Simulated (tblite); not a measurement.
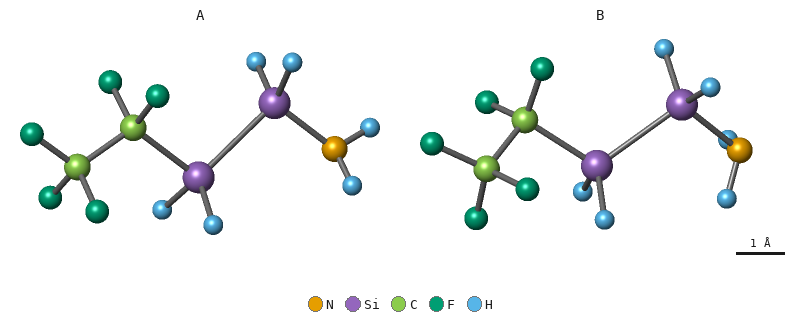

Two geometries of C2H6F5NSi2, drawn at one scale. One is the start of a relaxation, the other its converged end. Style: ball-and-stick. Shown at a tilt.

Theory: GFN2-xTB geometry optimisation, gas phase in tblite 0.8.0. 

### Which of the two is the end point?

Structure A is the relaxed one. Over 175 geometry steps the energy falls by 107.7 kJ/mol. An H atom moves most after the best rigid fit: 0.99 Å. Largest moves by element: H 0.99 Å, F 0.88 Å, Si 0.47 Å, C 0.36 Å, N 0.17 Å. Some distances before and after: N–Si 1.826 → 1.723 Å, Si–Si 2.218 → 2.314 Å, C–F 1.405 → 1.340 Å, C–Si 1.890 → 1.946 Å. Bond angles that change, for instance: Si–N–H 103.4° → 118.9°, Si–N–H 106.0° → 120.3°, Si–Si–H 107.7° → 120.1°. Among other motions, groups turn about C–Si by about 35°, Si–Si by about 20°.

Time and hardware: the GFN2-xTB geometry optimisation behind this (16 atoms in its input) took 1.3 s of wall time on one thread of Arm Neoverse V2, with a peak memory of 0.24 GiB. The host was shared with other jobs, which can slow a run.
